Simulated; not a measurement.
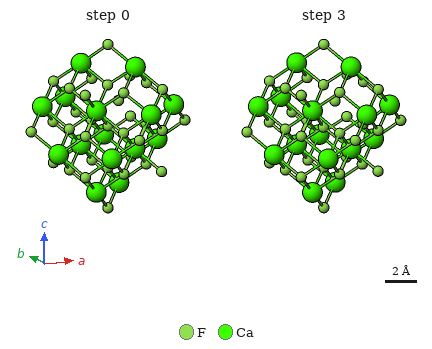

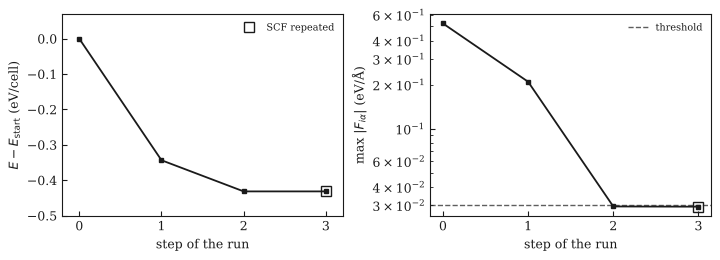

First and last geometry of a relaxation of a defect cell of composition F65Ca31 (cell charge +1), with the history of the run. A ball-and-stick model of the atoms within 5.8 Å of the atom that moves most (axes of the cell of the calculation), seen slightly off an axis.

Computed with DFT, PBEsol, PAW, plane waves. Settings: plane-wave cutoff 420 eV; k-point mesh 1 × 1 × 1; mesh shifted by (0.25, 0.25, 0.25); no spin polarisation; atoms relaxed in a fixed cell; force threshold 0.03 eV/Å; at most 80 steps.

What do the curves and the structures tell?

Answer. It converged. Over 2 accepted moves (3 points after the start) the energy falls by 0.431 eV per cell of the calculation. The largest force component goes from 0.52 to 0.029 eV/Å. 1 step only repeated the SCF at the same geometry. An F atom moves most: 0.12 Å along [−1 −1 −1]. By element the largest moves are F 0.12 Å, Ca 0.05 Å. The cell stays as it was. Some distances before and after: Ca–F 2.419 → 2.320 Å, Ca–F 2.272 → 2.348 Å, Ca–F 2.401 → 2.324 Å, Ca–F 2.409 → 2.350 Å. Bond angles that change, for instance: Ca–F–Ca 108.6° → 111.6°, Ca–F–Ca 112.2° → 109.3°, Ca–F–Ca 108.7° → 111.4°. The run may lie on a higher electronic state than the lowest, so the end point isn't shown to be the ground-state structure.

Limits of the set-up: the cell is charged, on a uniform background, and energies carry no finite-size correction.

Cost: the PBEsol relaxation behind this (96 atoms in its input) needed 19 s of wall time on one NVIDIA GB300 GPU, with 8 threads of Arm Neoverse V2. Command: `dft run in.yaml --threads 8 --pin off --max-ram 118750MiB --runs-dir r --events-out ev --progress --plain --backend cuda --devices 0,`. The host was shared, and the program was a development build.
